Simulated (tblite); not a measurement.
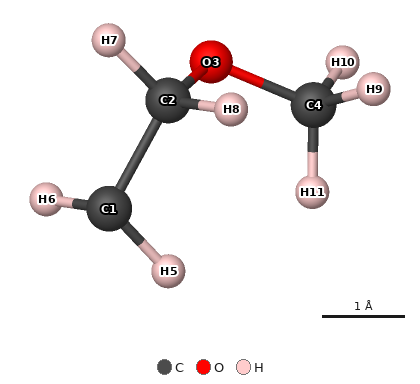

Fig. 1: The input geometry (ball-and-stick view, seen at a tilt; atoms are numbered from 1 in the order of the input). Bond lengths as drawn: C–C 1.52 Å, C–H 1.09 to 1.13 Å and C–O 1.36 to 1.41 Å.

# Geometry relaxation of C₃H₇O (part 1 of 4)

C₃H₇O, multiplicity 2, SMILES [CH2]COC, computed with GFN2-xTB geometry optimisation, gas phase (tblite 0.8.0).

**The input**
```
{"job": {"kind": "relax", "xc": "GFN2-xTB", "basis": "xTB"}, "charge": 0, "multiplicity": 2}
C      0.483700    -0.039900    -0.313400
C     -0.597500    -0.988600     0.186400
O     -1.789400    -0.878300    -0.456100
C     -2.638000     0.159500    -0.003800
H      0.132100     1.014100    -0.166700
H      0.591200    -0.196600    -1.406400
H     -0.225800    -2.019800     0.041200
H     -0.690900    -0.844400     1.307000
H     -2.844500     0.017600     1.095100
H     -3.593000     0.085000    -0.530800
H     -2.220400     1.153400    -0.138700
```

The first line tells a small driver script what to run in tblite; the rest is the geometry in Å.

Run on 1 CPU thread, shared host.

Command:
```bash
OMP_NUM_THREADS=1 python <driver script> task.json out
```

**Output**
```
step      E/eV     max force
  0    -379.16028    3.299
  1    -379.41995    1.838
  2    -379.49845    0.911
  3    -379.53765    0.565
  4    -379.55947    0.476
  5    -379.57113    0.409
  6    -379.57893    0.388
  7    -379.58811    0.256
  8    -379.59702    0.265
  9    -379.60556    0.238
 10    -379.61325    0.260
 11    -379.61989    0.211
 12    -379.62522    0.214
 13    -379.62849    0.133
 14    -379.62988    0.069
 15    -379.63063    0.060
 16    -379.63116    0.068
 17    -379.63152    0.058
 18    -379.63182    0.047
 19    -379.63212    0.042
 20    -379.63250    0.053
 21    -379.63293    0.059
 22    -379.63337    0.065
 23    -379.63381    0.063
 24    -379.63425    0.072
 25    -379.63467    0.065
 26    -379.63499    0.066
 27    -379.63524    0.055
 28    -379.63550    0.056
 29    -379.63582    0.063
 30    -379.63615    0.070
 31    -379.63643    0.064
 32    -379.63672    0.053
 33    -379.63713    0.068
 34    -379.63778    0.087
 35    -379.63865    0.109
 36    -379.63958    0.112
 37    -379.64035    0.080
 38    -379.64095    0.061
 39    -379.64141    0.067
 40    -379.64181    0.046
 41    -379.64207    0.048
 42    -379.64228    0.047
 43    -379.64261    0.059
 44    -379.64314    0.074
 45    -379.64376    0.071
 46    -379.64434    0.057
 47    -379.64479    0.069
 48    -379.64516    0.071
 49    -379.64564    0.069
 50    -379.64652    0.084
 51    -379.64772    0.117
 52    -379.64947    0.176
 53    -379.65145    0.205
 54    -379.65352    0.180
 55    -379.65614    0.319
 56    -379.65959    0.213
 57    -379.66234    0.168
 58    -379.66393    0.133
 59    -379.66449    0.191
 60    -379.66513    0.069
 61    -379.66532    0.064
 62    -379.66612    0.063
 63    -379.66673    0.059
 64    -379.66736    0.063
 65    -379.66784    0.078
 66    -379.66866    0.093
 67    -379.66988    0.108
 68    -379.67120    0.159
 69    -379.67132    0.385
 70    -379.67482    0.130
 71    -379.67637    0.081
 72    -379.67929    0.198
 73    -379.68104    0.104
 74    -379.68318    0.273
 75    -379.68395    0.232
 76    -379.68562    0.088
 77    -379.68675    0.184
 78    -379.68823    0.215
 79    -379.69080    0.144
 80    -379.69273    0.144
 81    -379.69260    0.288
 82    -379.69367    0.128
 83    -379.69439    0.057
 84    -379.69472    0.044
 85    -379.69505    0.051
 86    -379.69529    0.035
 87    -379.69555    0.041
 88    -379.69559    0.044
 89    -379.69565    0.045
 90    -379.69573    0.045
 91    -379.69587    0.036
 92    -379.69610    0.043
 93    -379.69643    0.042
 94    -379.69678    0.048
 95    -379.69715    0.050
 96    -379.69730    0.043
 97    -379.69744    0.036
 98    -379.69764    0.029
 99    -379.69788    0.019
100    -379.69792    0.016
101    -379.69794    0.015
102    -379.69795    0.014
103    -379.69796    0.012
104    -379.69797    0.011
105    -379.69799    0.009
```

**Trajectory as extended XYZ (Å, eV, eV/Å), 70 of the 106 frames kept, from step=0 to step=105**
```
11
Properties=species:S:1:pos:R:3:forces:R:3 step=0 energy=-379.16028
C     0.4837   -0.0399   -0.3134   -2.4890   0.9390  -1.5260
C    -0.5975   -0.9886    0.1864    2.5050  -0.4980   2.0880
O    -1.7894   -0.8783   -0.4561   -1.4350   0.5110  -0.8770
C    -2.6380    0.1595   -0.0038   -0.2910  -0.4400   0.9640
H     0.1321    1.0141   -0.1667    0.9450  -0.7320   0.2390
H     0.5912   -0.1966   -1.4064    0.6870  -0.0050   0.7710
H    -0.2258   -2.0198    0.0412   -0.2950   0.1470  -0.0630
H    -0.6909   -0.8444    1.3070   -0.1730  -0.1060  -0.7010
H    -2.8445    0.0176    1.0951    0.1560   0.1380  -0.6870
H    -3.5930    0.0850   -0.5308    0.2840  -0.0810  -0.0740
H    -2.2204    1.1534   -0.1387    0.1080   0.1270  -0.1350
11
Properties=species:S:1:pos:R:3:forces:R:3 step=2 energy=-379.49845
C     0.4083   -0.0211   -0.3528   -0.8360  -0.0270  -0.3620
C    -0.5453   -0.9955    0.2254   -0.1790  -0.0480  -0.1800
O    -1.8103   -0.8675   -0.4691    0.1760   0.0020   0.2250
C    -2.6452    0.1531    0.0161    0.0920   0.0620  -0.1090
H     0.1589    1.0018   -0.1571    0.3110   0.3800   0.2910
H     0.6142   -0.1984   -1.3902    0.4760  -0.1250  -0.1510
H    -0.2317   -2.0206    0.0392    0.0240  -0.1290  -0.0230
H    -0.6961   -0.8464    1.2948   -0.0540   0.0250   0.1810
H    -2.8415    0.0206    1.0818   -0.0420  -0.0030   0.1670
H    -3.5847    0.0826   -0.5323    0.0760  -0.0520  -0.0280
H    -2.2191    1.1534   -0.1418   -0.0440  -0.0850  -0.0120
11
Properties=species:S:1:pos:R:3:forces:R:3 step=3 energy=-379.53765
C     0.3711   -0.0182   -0.3700   -0.1780   0.1420  -0.2290
C    -0.5393   -0.9976    0.2282   -0.5310  -0.1010  -0.1640
O    -1.8092   -0.8653   -0.4658    0.0280  -0.1570   0.1800
C    -2.6445    0.1537    0.0174    0.0920   0.0100  -0.0650
H     0.1723    1.0088   -0.1479    0.2050   0.3340   0.2250
H     0.6309   -0.2019   -1.3906    0.3590  -0.1090  -0.2030
H    -0.2322   -2.0243    0.0383    0.0500  -0.0920  -0.0140
H    -0.6986   -0.8462    1.2969    0.0100   0.0190   0.1560
H    -2.8419    0.0211    1.0832   -0.0490   0.0070   0.1610
H    -3.5810    0.0809   -0.5332    0.0270  -0.0550  -0.0380
H    -2.2201    1.1510   -0.1427   -0.0120   0.0010  -0.0080
11
Properties=species:S:1:pos:R:3:forces:R:3 step=5 energy=-379.57113
C     0.3273   -0.0052   -0.3991    0.2120   0.0800   0.0080
C    -0.5540   -1.0029    0.2265   -0.1810   0.0900  -0.1490
O    -1.8138   -0.8730   -0.4565   -0.2990  -0.2690   0.0750
C    -2.6421    0.1531    0.0197   -0.0490  -0.0310   0.0360
H     0.1972    1.0270   -0.1290    0.1330   0.0310   0.0370
H     0.6644   -0.2096   -1.3974    0.1350   0.0130   0.0070
H    -0.2312   -2.0307    0.0368   -0.0040   0.0860   0.0090
H    -0.7001   -0.8457    1.3036    0.0480  -0.0070  -0.0460
H    -2.8442    0.0228    1.0895   -0.0280   0.0410   0.0340
H    -3.5755    0.0763   -0.5360    0.0000  -0.0330  -0.0070
H    -2.2205    1.1499   -0.1443    0.0350   0.0000  -0.0030
11
Properties=species:S:1:pos:R:3:forces:R:3 step=6 energy=-379.57893
C     0.3213    0.0002   -0.4065    0.1610   0.0020   0.0660
C    -0.5631   -1.0019    0.2219    0.0410   0.1120  -0.0900
O    -1.8221   -0.8819   -0.4520   -0.3140  -0.2160   0.0710
C    -2.6425    0.1522    0.0210   -0.0900  -0.0330   0.0430
H     0.2069    1.0330   -0.1230    0.1320  -0.0620  -0.0200
H     0.6767   -0.2114   -1.3993    0.0790   0.0590   0.0880
H    -0.2309   -2.0305    0.0366   -0.0330   0.1530  -0.0030
H    -0.6993   -0.8458    1.3045    0.0390  -0.0010  -0.1530
H    -2.8455    0.0242    1.0922   -0.0260   0.0530  -0.0030
H    -3.5740    0.0742   -0.5368   -0.0320  -0.0110   0.0060
H    -2.2198    1.1497   -0.1447    0.0430  -0.0570  -0.0060
11
Properties=species:S:1:pos:R:3:forces:R:3 step=8 energy=-379.59702
C     0.3190    0.0098   -0.4166   -0.0600  -0.1030   0.0720
C    -0.5809   -0.9935    0.2053    0.2580   0.0440   0.0390
O    -1.8567   -0.9136   -0.4354   -0.0330   0.0240   0.1150
C    -2.6495    0.1482    0.0252   -0.1250  -0.0520   0.0220
H     0.2364    1.0420   -0.1119    0.1320  -0.1640  -0.0760
H     0.7079   -0.2108   -1.3977    0.0170   0.1100   0.1780
H    -0.2324   -2.0196    0.0351   -0.0330   0.1370  -0.0910
H    -0.6952   -0.8449    1.2957   -0.0040   0.0690  -0.2300
H    -2.8508    0.0310    1.0987   -0.0570   0.0780  -0.0240
H    -3.5749    0.0698   -0.5381   -0.1500   0.0580   0.0310
H    -2.2153    1.1434   -0.1464    0.0560  -0.2000  -0.0360
11
Properties=species:S:1:pos:R:3:forces:R:3 step=9 energy=-379.60556
C     0.3189    0.0120   -0.4190   -0.1090  -0.0840   0.0250
C    -0.5849   -0.9879    0.1972    0.1610  -0.0080   0.0530
O    -1.8752   -0.9297   -0.4239    0.1430   0.1180   0.1020
C    -2.6562    0.1448    0.0277   -0.1000  -0.0580   0.0040
H     0.2542    1.0425   -0.1085    0.1150  -0.1330  -0.0490
H     0.7236   -0.2076   -1.3927    0.0230   0.0880   0.1410
H    -0.2338   -2.0104    0.0320    0.0060   0.0320  -0.1410
H    -0.6930   -0.8427    1.2856   -0.0140   0.1130  -0.1240
H    -2.8550    0.0365    1.1016   -0.0900   0.0790   0.0030
H    -3.5794    0.0691   -0.5380   -0.1850   0.0770   0.0440
H    -2.2115    1.1353   -0.1481    0.0510  -0.2250  -0.0570
11
Properties=species:S:1:pos:R:3:forces:R:3 step=11 energy=-379.61989
C     0.3112    0.0139   -0.4248    0.0110   0.0430  -0.0570
C    -0.5862   -0.9803    0.1867   -0.0990  -0.0650   0.0150
O    -1.8974   -0.9497   -0.4010    0.1710   0.0870  -0.0390
C    -2.6718    0.1359    0.0323   -0.0210  -0.0320  -0.0080
H     0.2906    1.0381   -0.1032    0.0440  -0.0010   0.0510
H     0.7530   -0.1990   -1.3784    0.0490  -0.0130  -0.0130
H    -0.2348   -1.9967    0.0183    0.0610  -0.1300  -0.1540
H    -0.6901   -0.8321    1.2665    0.0150   0.1290   0.1660
H    -2.8679    0.0499    1.1074   -0.1310   0.0520   0.0460
H    -3.5964    0.0718   -0.5350   -0.1210   0.0480   0.0750
H    -2.2027    1.1102   -0.1548    0.0220  -0.1180  -0.0810
11
Properties=species:S:1:pos:R:3:forces:R:3 step=12 energy=-379.62522
C     0.3045    0.0162   -0.4305    0.0840   0.0730  -0.0540
C    -0.5878   -0.9790    0.1835   -0.1120  -0.0480   0.0090
O    -1.9029   -0.9557   -0.3922    0.0590   0.0170  -0.0930
C    -2.6792    0.1312    0.0346    0.0060  -0.0140  -0.0010
H     0.3088    1.0363   -0.0990    0.0070   0.0260   0.0790
H     0.7684   -0.1959   -1.3723    0.0380  -0.0490  -0.0550
H    -0.2338   -1.9943    0.0083    0.0460  -0.1060  -0.1090
H    -0.6886   -0.8242    1.2623    0.0420   0.0880   0.1900
H    -2.8768    0.0571    1.1108   -0.1180   0.0280   0.0270
H    -3.6065    0.0741   -0.5318   -0.0560   0.0150   0.0850
H    -2.1984    1.0961   -0.1598    0.0040  -0.0310  -0.0770
11
Properties=species:S:1:pos:R:3:forces:R:3 step=14 energy=-379.62988
C     0.2999    0.0210   -0.4383    0.0520  -0.0060   0.0160
C    -0.5920   -0.9788    0.1810    0.0160   0.0170   0.0060
O    -1.9080   -0.9619   -0.3871   -0.0450  -0.0150  -0.0430
C    -2.6863    0.1262    0.0369    0.0130   0.0060  -0.0010
H     0.3275    1.0357   -0.0908   -0.0140   0.0120   0.0670
H     0.7857   -0.1952   -1.3685    0.0030  -0.0500  -0.0420
H    -0.2317   -1.9947   -0.0054   -0.0100   0.0220  -0.0160
H    -0.6850   -0.8136    1.2645    0.0570  -0.0020   0.0250
H    -2.8903    0.0652    1.1147   -0.0500  -0.0050  -0.0250
H    -3.6180    0.0764   -0.5248    0.0020  -0.0200   0.0640
H    -2.1942    1.0817   -0.1681   -0.0230   0.0400  -0.0490
11
Properties=species:S:1:pos:R:3:forces:R:3 step=15 energy=-379.63063
C     0.3020    0.0213   -0.4382    0.0160  -0.0290   0.0270
C    -0.5922   -0.9786    0.1811    0.0400   0.0210   0.0020
O    -1.9084   -0.9621   -0.3885   -0.0230   0.0040   0.0040
C    -2.6865    0.1259    0.0369    0.0050   0.0110  -0.0070
H     0.3280    1.0356   -0.0885   -0.0040  -0.0010   0.0490
H     0.7865   -0.1965   -1.3694   -0.0050  -0.0330  -0.0190
H    -0.2315   -1.9948   -0.0076   -0.0200   0.0440   0.0020
H    -0.6831   -0.8122    1.2663    0.0460  -0.0200  -0.0330
H    -2.8933    0.0659    1.1144   -0.0220  -0.0070  -0.0290
H    -3.6194    0.0763   -0.5221   -0.0050  -0.0230   0.0400
H    -2.1945    1.0813   -0.1705   -0.0300   0.0320  -0.0360
11
Properties=species:S:1:pos:R:3:forces:R:3 step=17 energy=-379.63152
C     0.3079    0.0194   -0.4351   -0.0150  -0.0070   0.0010
C    -0.5906   -0.9776    0.1814    0.0150   0.0070  -0.0080
O    -1.9080   -0.9607   -0.3904    0.0260   0.0270   0.0440
C    -2.6862    0.1266    0.0361   -0.0110   0.0170  -0.0070
H     0.3261    1.0347   -0.0846    0.0220  -0.0240   0.0180
H     0.7844   -0.1994   -1.3714   -0.0090  -0.0010   0.0170
H    -0.2322   -1.9932   -0.0095   -0.0110   0.0120   0.0070
H    -0.6787   -0.8120    1.2670    0.0200  -0.0240  -0.0400
H    -2.8969    0.0658    1.1124    0.0180   0.0020  -0.0080
H    -3.6214    0.0752   -0.5173   -0.0180  -0.0240  -0.0070
H    -2.1968    1.0832   -0.1746   -0.0370   0.0160  -0.0170
11
Properties=species:S:1:pos:R:3:forces:R:3 step=18 energy=-379.63182
C     0.3094    0.0188   -0.4342   -0.0100   0.0130  -0.0140
C    -0.5897   -0.9769    0.1811   -0.0040  -0.0010  -0.0100
O    -1.9080   -0.9600   -0.3895    0.0260   0.0240   0.0310
C    -2.6867    0.1271    0.0358   -0.0150   0.0140  -0.0040
H     0.3269    1.0337   -0.0825    0.0280  -0.0260   0.0090
H     0.7842   -0.2004   -1.3715   -0.0070   0.0080   0.0210
H    -0.2327   -1.9920   -0.0103   -0.0020  -0.0140   0.0010
H    -0.6764   -0.8124    1.2659    0.0120  -0.0180  -0.0080
H    -2.8981    0.0661    1.1116    0.0260   0.0110   0.0060
H    -3.6229    0.0741   -0.5156   -0.0160  -0.0250  -0.0200
H    -2.1983    1.0838   -0.1768   -0.0380   0.0160  -0.0120
11
Properties=species:S:1:pos:R:3:forces:R:3 step=20 energy=-379.63250
C     0.3091    0.0195   -0.4357    0.0120   0.0250  -0.0150
C    -0.5888   -0.9752    0.1792   -0.0220  -0.0150   0.0020
O    -1.9089   -0.9593   -0.3845   -0.0080   0.0010  -0.0280
C    -2.6895    0.1284    0.0355   -0.0140  -0.0030   0.0040
H     0.3345    1.0309   -0.0753    0.0320  -0.0150  -0.0040
H     0.7875   -0.2020   -1.3700   -0.0020   0.0230   0.0070
H    -0.2341   -1.9901   -0.0132    0.0090  -0.0420  -0.0160
H    -0.6704   -0.8136    1.2630    0.0010   0.0000   0.0530
H    -2.9001    0.0687    1.1110    0.0290   0.0330   0.0260
H    -3.6276    0.0697   -0.5131    0.0000  -0.0260  -0.0250
H    -2.2042    1.0851   -0.1830   -0.0380   0.0170  -0.0040
11
Properties=species:S:1:pos:R:3:forces:R:3 step=21 energy=-379.63293
C     0.3077    0.0208   -0.4378    0.0200   0.0090   0.0030
C    -0.5888   -0.9745    0.1779   -0.0160  -0.0180   0.0140
O    -1.9099   -0.9589   -0.3814   -0.0260  -0.0100  -0.0520
C    -2.6919    0.1292    0.0354   -0.0090  -0.0130   0.0060
H     0.3414    1.0289   -0.0701    0.0290  -0.0040  -0.0100
H     0.7906   -0.2027   -1.3688    0.0000   0.0290  -0.0060
H    -0.2349   -1.9899   -0.0155    0.0070  -0.0320  -0.0210
H    -0.6663   -0.8146    1.2623   -0.0050   0.0060   0.0580
H    -2.9005    0.0714    1.1114    0.0250   0.0440   0.0260
H    -3.6306    0.0659   -0.5122    0.0100  -0.0240  -0.0170
H    -2.2092    1.0864   -0.1873   -0.0350   0.0130  -0.0010
11
Properties=species:S:1:pos:R:3:forces:R:3 step=23 energy=-379.63381
C     0.3064    0.0226   -0.4405    0.0150  -0.0430   0.0440
C    -0.5889   -0.9743    0.1767    0.0030  -0.0110   0.0230
O    -1.9117   -0.9571   -0.3785   -0.0180  -0.0110  -0.0370
C    -2.6967    0.1306    0.0353    0.0060  -0.0190   0.0010
H     0.3556    1.0246   -0.0604    0.0210   0.0210  -0.0100
H     0.7951   -0.2023   -1.3673    0.0000   0.0310  -0.0300
H    -0.2364   -1.9910   -0.0209   -0.0080   0.0140  -0.0150
H    -0.6584   -0.8170    1.2637   -0.0250   0.0010   0.0070
H    -2.8991    0.0792    1.1132    0.0150   0.0410   0.0040
H    -3.6359    0.0563   -0.5113    0.0130  -0.0160   0.0130
H    -2.2225    1.0905   -0.1961   -0.0220  -0.0080  -0.0010
11
Properties=species:S:1:pos:R:3:forces:R:3 step=24 energy=-379.63425
C     0.3080    0.0219   -0.4395    0.0080  -0.0530   0.0480
C    -0.5886   -0.9748    0.1772    0.0070  -0.0040   0.0140
O    -1.9118   -0.9554   -0.3792    0.0030  -0.0030  -0.0060
C    -2.6985    0.1310    0.0349    0.0130  -0.0120  -0.0030
H     0.3611    1.0224   -0.0570    0.0170   0.0310  -0.0030
H     0.7950   -0.2011   -1.3675   -0.0020   0.0250  -0.0330
H    -0.2372   -1.9918   -0.0236   -0.0150   0.0270  -0.0050
H    -0.6554   -0.8185    1.2654   -0.0390  -0.0070  -0.0230
H    -2.8973    0.0839    1.1140    0.0100   0.0270  -0.0100
H    -3.6378    0.0512   -0.5107    0.0060  -0.0130   0.0270
H    -2.2300    1.0932   -0.2001   -0.0100  -0.0170  -0.0070
11
Properties=species:S:1:pos:R:3:forces:R:3 step=26 energy=-379.63499
C     0.3154    0.0173   -0.4329    0.0050  -0.0030   0.0060
C    -0.5873   -0.9760    0.1792    0.0020   0.0080  -0.0100
O    -1.9097   -0.9512   -0.3822    0.0280   0.0080   0.0310
C    -2.7001    0.1315    0.0337    0.0130   0.0060  -0.0060
H     0.3673    1.0196   -0.0536    0.0140   0.0190   0.0120
H     0.7906   -0.1973   -1.3699   -0.0090   0.0080  -0.0130
H    -0.2392   -1.9924   -0.0274   -0.0130   0.0040   0.0120
H    -0.6534   -0.8216    1.2674   -0.0560  -0.0180  -0.0290
H    -2.8929    0.0920    1.1142    0.0080  -0.0060  -0.0140
H    -3.6405    0.0425   -0.5082   -0.0090  -0.0130   0.0350
H    -2.2427    1.0975   -0.2065    0.0160  -0.0140  -0.0230
11
Properties=species:S:1:pos:R:3:forces:R:3 step=27 energy=-379.63524
C     0.3187    0.0155   -0.4302    0.0070   0.0330  -0.0150
C    -0.5868   -0.9760    0.1795    0.0000   0.0080  -0.0130
O    -1.9086   -0.9498   -0.3825    0.0200   0.0060   0.0190
C    -2.7003    0.1317    0.0332    0.0100   0.0090  -0.0030
H     0.3697    1.0190   -0.0523    0.0130   0.0010   0.0130
H     0.7889   -0.1958   -1.3710   -0.0130   0.0030   0.0000
H    -0.2402   -1.9921   -0.0285   -0.0070  -0.0130   0.0140
H    -0.6542   -0.8230    1.2672   -0.0520  -0.0160  -0.0100
H    -2.8916    0.0946    1.1139    0.0100  -0.0120  -0.0060
H    -3.6417    0.0395   -0.5063   -0.0110  -0.0130   0.0300
H    -2.2462    1.0983   -0.2092    0.0230  -0.0060  -0.0290
11
Properties=species:S:1:pos:R:3:forces:R:3 step=29 energy=-379.63582
C     0.3242    0.0146   -0.4267   -0.0040   0.0560  -0.0290
C    -0.5858   -0.9754    0.1791   -0.0010   0.0060  -0.0050
O    -1.9069   -0.9476   -0.3812   -0.0190  -0.0080  -0.0390
C    -2.7013    0.1324    0.0322    0.0010   0.0040   0.0020
H     0.3796    1.0178   -0.0464    0.0090  -0.0250   0.0130
H     0.7868   -0.1922   -1.3730   -0.0190  -0.0010   0.0180
H    -0.2431   -1.9921   -0.0311    0.0100  -0.0200   0.0120
H    -0.6582   -0.8268    1.2659   -0.0190   0.0000   0.0280
H    -2.8881    0.1011    1.1134    0.0220  -0.0110   0.0140
H    -3.6461    0.0308   -0.4995   -0.0040  -0.0070   0.0160
H    -2.2536    1.0994   -0.2188    0.0250   0.0060  -0.0310
11
Properties=species:S:1:pos:R:3:forces:R:3 step=30 energy=-379.63615
C     0.3259    0.0156   -0.4261   -0.0190   0.0280  -0.0150
C    -0.5853   -0.9750    0.1787   -0.0040   0.0050   0.0020
O    -1.9063   -0.9465   -0.3809   -0.0320  -0.0130  -0.0610
C    -2.7017    0.1330    0.0317    0.0000  -0.0020   0.0010
H     0.3867    1.0169   -0.0420    0.0060  -0.0230   0.0170
H     0.7859   -0.1901   -1.3738   -0.0200   0.0000   0.0190
H    -0.2446   -1.9927   -0.0323    0.0170  -0.0030   0.0110
H    -0.6614   -0.8293    1.2658    0.0050   0.0100   0.0260
H    -2.8853    0.1048    1.1136    0.0310  -0.0070   0.0160
H    -3.6486    0.0250   -0.4951   -0.0010   0.0010   0.0100
H    -2.2576    1.1002   -0.2255    0.0190   0.0030  -0.0260
```

Run time: the GFN2-xTB geometry optimisation behind this (11 atoms in its input) took 0.5 s on one thread of Arm Neoverse N1. The machine was shared, so the time is rough.
